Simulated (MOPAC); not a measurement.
ZrBr4: geometry relaxation

System: ZrBr4, SMILES [Br][Zr]([Br])([Br])[Br].
Method: PM6, closed shell (MOPAC 23.2.5).

The geometry comes from this level: PBE0-D4/def2-TZVP.

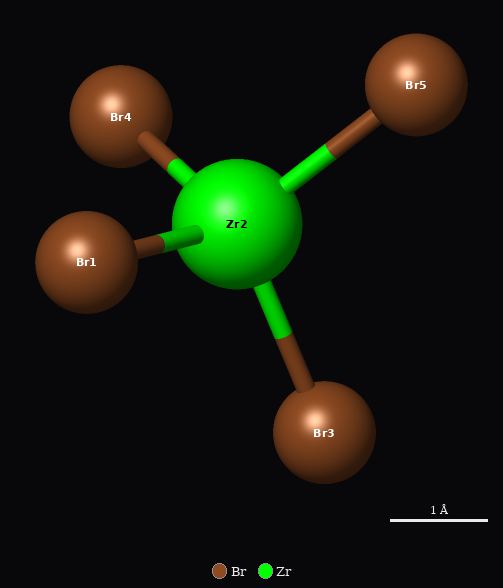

Figure 1. The input geometry (ball-and-stick view, seen at an oblique angle; atoms are numbered from 1 in the order of the input). Sticks mark near contacts. Bond lengths as drawn: Br–Zr 2.47 Å.

**Key numbers**

```json
{"quantity": "outcome", "value": "converged"}
{"quantity": "total energy", "value": "−35.907695 hartree"}
{"quantity": "dispersion energy", "value": "0.000000 hartree"}
{"quantity": "heat of formation", "value": "−132.42 kcal/mol"}
{"quantity": "basis functions", "value": "45"}
{"quantity": "largest force", "value": "0.005 eV/Å"}
{"quantity": "HOMO", "value": "−10.19 eV"}
{"quantity": "LUMO", "value": "−2.97 eV"}
{"quantity": "dipole moment", "value": "0.00 D"}
{"quantity": "hardware", "value": "1 thread of Arm Neoverse N1, 98 GiB of memory available, shared host"}
{"quantity": "peak memory", "value": "0.073 GiB"}
```

**Remarks**

MOPAC's energies along a path are heats of formation.

**Input (br4zr.mop)**
```
PM6 DISP GNORM=2 LBFGS CYCLES=400 THREADS=1 AUX(PRECISION=6)
Br4Zr charge 0
[Br][Zr]([Br])([Br])[Br]
Br    -1.228440 +1    -0.667430 +1     2.032140 +1
Zr     0.000000 +1     0.000000 +1     0.000000 +1
Br     2.355220 +1    -0.706810 +1     0.193660 +1
Br    -1.022280 +1    -1.076790 +1    -1.969670 +1
Br    -0.104500 +1     2.451040 +1    -0.256140 +1
```

Command:
```bash
mopac br4zr.mop
```

**What the program printed**
```
MOPAC v23.2.5
PM6 CALCULATION RESULTS

 *  PM6        - The PM6 Hamiltonian to be used
 *  LBFGS      - USE THE LBFGS GEOMETRY OPTIMIZER
 *  THREADS=1  - MULTI-THREADING NOT USED
 *  CYCLES=    - DO A MAXIMUM OF 400 STEPS
 *  GNORM      - EXIT WHEN GRADIENT NORM DROPS BELOW 2.000
 *  AUX        - OUTPUT AUXILIARY INFORMATION
 *  DISP       - PRINT DISPERSION AND HYDROGEN BOND ENERGIES
PM6 DISP GNORM=2 LBFGS CYCLES=400 THREADS=1 AUX(PRECISION=6)
 Br4Zr charge 0
 [Br][Zr]([Br])([Br])[Br]
   ATOM   CHEMICAL          X               Y               Z
  NUMBER   SYMBOL      (ANGSTROMS)     (ANGSTROMS)     (ANGSTROMS)

     1      Br         -1.22844000  *  -0.66743000  *   2.03214000  *
     2      Zr          0.00000000  *   0.00000000  *   0.00000000  *
     3      Br          2.35522000  *  -0.70681000  *   0.19366000  *
     4      Br         -1.02228000  *  -1.07679000  *  -1.96967000  *
     5      Br         -0.10450000  *   2.45104000  *  -0.25614000  *

          CARTESIAN COORDINATES

    NO.       ATOM           X           Y           Z

     1        Br         -1.2284     -0.6674      2.0321
     2        Zr          0.0000      0.0000      0.0000
     3        Br          2.3552     -0.7068      0.1937
     4        Br         -1.0223     -1.0768     -1.9697
     5        Br         -0.1045      2.4510     -0.2561

           Empirical Formula: Br4 Zr  =     5 atoms

      MOLECULAR POINT GROUP   :   Td

      RHF CALCULATION, NO. OF DOUBLY OCCUPIED LEVELS = 16

          Geometry optimization using L-BFGS
 CYCLE:     1 TIME:   0.016 TIME LEFT:  2.00D  GRAD.:     6.813 HEAT: -132.3033
 CYCLE:     2 TIME:   0.008 TIME LEFT:  2.00D  GRAD.:     6.800 HEAT: -132.3038
 CYCLE:     3 TIME:   0.008 TIME LEFT:  2.00D  GRAD.:     0.211 HEAT: -132.4218

 -------------------------------------------------------------------------------
 PM6 DISP GNORM=2 LBFGS CYCLES=400 THREADS=1 AUX(PRECISION=6)
 Br4Zr charge 0
 [Br][Zr]([Br])([Br])[Br]

     HERBERTS TEST WAS SATISFIED IN BFGS
     SCF FIELD WAS ACHIEVED

                              PM6 CALCULATION

          FINAL HEAT OF FORMATION =       -132.42182 KCAL/MOL =    -554.05291 KJ/MOL

          TOTAL ENERGY            =     -22532.41863 KCAL/MOL = ELECTRONIC ENERGY + CORE-CORE REPULSION
          ENERGY OF ATOMS         =      22399.99681 KCAL/MOL
                              SUM =       -132.42182 KCAL/MOL
          DISPERSION ENERGY       =          0.00000 KCAL/MOL
                              SUM =       -132.42182 KCAL/MOL = FINAL HEAT OF FORMATION

          TOTAL ENERGY            =       -977.09815 EV
          ELECTRONIC ENERGY       =      -2436.46166 EV
          CORE-CORE REPULSION     =       1459.36351 EV
          COSMO AREA              =        180.00 SQUARE ANGSTROMS
          COSMO VOLUME            =        206.03 CUBIC ANGSTROMS

          GRADIENT NORM           =          0.21103          =       0.09437 PER ATOM
          IONIZATION POTENTIAL    =         10.189040 EV
          HOMO LUMO ENERGIES (EV) =        -10.189 -2.971
          NO. OF FILLED LEVELS    =         16
          MOLECULAR WEIGHT        =        410.8360         POINT GROUP:  Td

          MOLECULAR DIMENSIONS (Angstroms)

            Atom       Atom       Distance
           Br     4   Br     1     3.99896
           Br     5   Br     3     3.99892
           Br     4   Br     3     2.82756

          SCF CALCULATIONS        =          4

          WALL-CLOCK TIME         =      0.047 SECONDS
          COMPUTATION TIME        =      0.046 SECONDS

   ATOM   CHEMICAL          X               Y               Z
  NUMBER   SYMBOL      (ANGSTROMS)     (ANGSTROMS)     (ANGSTROMS)

     1      Br         -1.21953615  *  -0.66259776  *   2.01752387  *
     2      Zr         -0.00002300  *   0.00000017  *  -0.00002337  *
     3      Br          2.33820132  *  -0.70173921  *   0.19226120  *
     4      Br         -1.01489413  *  -1.06901432  *  -1.95546654  *
     5      Br         -0.10374803  *   2.43336111  *  -0.25430516  *

                             CARTESIAN COORDINATES

   1   Br       -1.219536151    -0.662597755     2.017523868
   2   Zr       -0.000023004     0.000000174    -0.000023372
   3   Br        2.338201321    -0.701739207     0.192261199
   4   Br       -1.014894135    -1.069014323    -1.955466537
   5   Br       -0.103748032     2.433361111    -0.254305158

           Empirical Formula: Br4 Zr  =     5 atoms

      MOLECULAR POINT GROUP   :   Td

                  EIGENVALUES
 -28.33115 -28.33102 -28.33096 -27.26131 -12.69619 -12.69615 -12.69608 -12.11723
 -12.11712 -11.47717 -11.47716 -11.47711 -11.33082 -10.18909 -10.18908 -10.18904
  -2.97081   0.20375   0.20379   0.20384   0.28482   0.28489   2.73497   2.73499
   2.73500 111.22260 112.55042 112.55050 112.55056 112.79892 112.79906 113.49977
 113.49982 113.49999 114.80804 114.80817 114.80827 115.00136 115.00150 115.16598
 115.16616 115.16631 116.10920 116.10926 116.10941

              NET ATOMIC CHARGES AND DIPOLE CONTRIBUTIONS

  ATOM NO.   TYPE          CHARGE      No. of ELECS.   s-Pop       p-Pop       d-Pop
    1         Br          -0.220108        7.2201     1.93670     5.28122     0.00219
    2         Zr           0.880383        3.1196     0.15333     1.24582     1.72046
    3         Br          -0.220103        7.2201     1.93669     5.28122     0.00219
    4         Br          -0.220075        7.2201     1.93669     5.28120     0.00219
    5         Br          -0.220097        7.2201     1.93669     5.28121     0.00219
 DIPOLE           X         Y         Z       TOTAL
 POINT-CHG.    -0.000    -0.000    -0.000     0.000
 HYBRID        -0.000     0.000     0.000     0.000
 SUM           -0.000    -0.000    -0.000     0.000

          ATOMIC ORBITAL ELECTRON POPULATIONS

     Atom    s        px        py        pz      x^2-y^2     xz        z^2       yz        xy
    1 Br   1.93670   1.76946   1.78801   1.72375   0.00038   0.00036   0.00068   0.00053   0.00024
    2 Zr   0.15333   0.41527   0.41527   0.41528   0.34477   0.34417   0.34432   0.34372   0.34348
    3 Br   1.93669   1.69903   1.78706   1.79513   0.00046   0.00084   0.00014   0.00011   0.00064
    4 Br   1.93669   1.77754   1.77555   1.72811   0.00044   0.00044   0.00071   0.00038   0.00023
    5 Br   1.93669   1.79558   1.69100   1.79463   0.00024   0.00009   0.00015   0.00086   0.00086

 *                    *
 * JOB ENDED NORMALLY *
 *                    *

 TOTAL JOB TIME:             0.05 SECONDS

 == MOPAC DONE ==
```

**Trajectory as extended XYZ (Å, eV, eV/Å), 3 frames, from step=0 to step=2**
```
5
Properties=species:S:1:pos:R:3:forces:R:3 step=0 energy=-5.73721
Br   -1.2284   -0.6674    2.0321    0.0736   0.0400  -0.1213
Zr    0.0000    0.0000    0.0000   -0.0002  -0.0001  -0.0006
Br    2.3552   -0.7068    0.1937   -0.1411   0.0422  -0.0116
Br   -1.0223   -1.0768   -1.9697    0.0614   0.0647   0.1182
Br   -0.1045    2.4510   -0.2561    0.0063  -0.1467   0.0153
5
Properties=species:S:1:pos:R:3:forces:R:3 step=1 energy=-5.73723
Br   -1.2284   -0.6674    2.0321    0.0735   0.0399  -0.1211
Zr    0.0000    0.0000    0.0000   -0.0002  -0.0001  -0.0006
Br    2.3552   -0.7068    0.1937   -0.1408   0.0421  -0.0116
Br   -1.0223   -1.0768   -1.9696    0.0613   0.0646   0.1180
Br   -0.1045    2.4510   -0.2561    0.0062  -0.1465   0.0153
5
Properties=species:S:1:pos:R:3:forces:R:3 step=2 energy=-5.74235
Br   -1.2195   -0.6626    2.0175   -0.0022  -0.0012   0.0040
Zr    0.0000    0.0000    0.0000   -0.0002   0.0000  -0.0004
Br    2.3382   -0.7017    0.1923    0.0043  -0.0014   0.0004
Br   -1.0149   -1.0690   -1.9555   -0.0018  -0.0019  -0.0035
Br   -0.1037    2.4334   -0.2543   -0.0002   0.0046  -0.0005
```

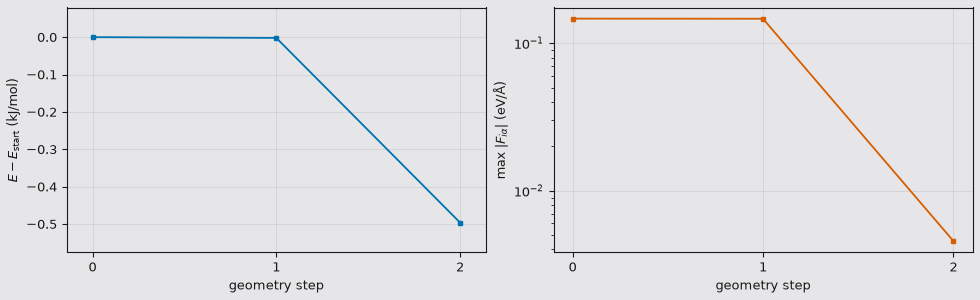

Figure 2. Progress of the relaxation, step by step (steps are counted from 0).

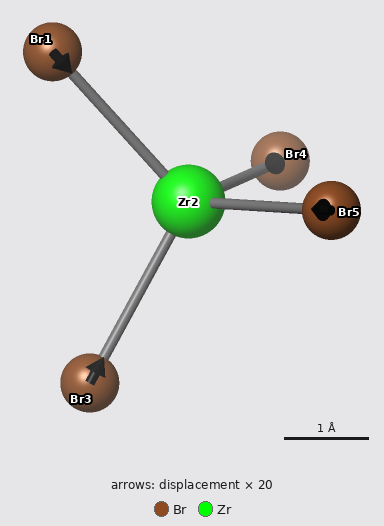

Figure 3. The starting structure with the displacements as black arrows, magnified 20 times (ball-and-stick view, seen at a tilt). The two geometries are laid on each other by the best rigid fit. Over 2 geometry steps the energy falls by 0.50 kJ/mol. Largest force component: 0.15 eV/Å at the start, 0.0046 eV/Å at the end. The largest moves after the best rigid fit, 0.018 Å, are those of Br1, Br3, Br4 and Br5. Zr stays in place. Distances before and after: Br1–Zr2 2.467 → 2.449 Å. (Atoms are counted from 1 in the order of the input.)

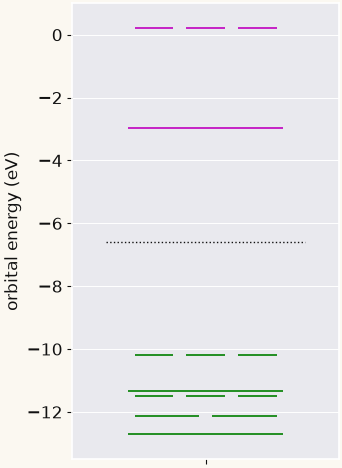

Figure 4. Orbital energies near the frontier; the dotted line parts filled from empty levels, and levels within 0.02 eV of each other stand side by side. Highest filled −10.19 eV, lowest empty −2.97 eV, 7.22 eV apart.
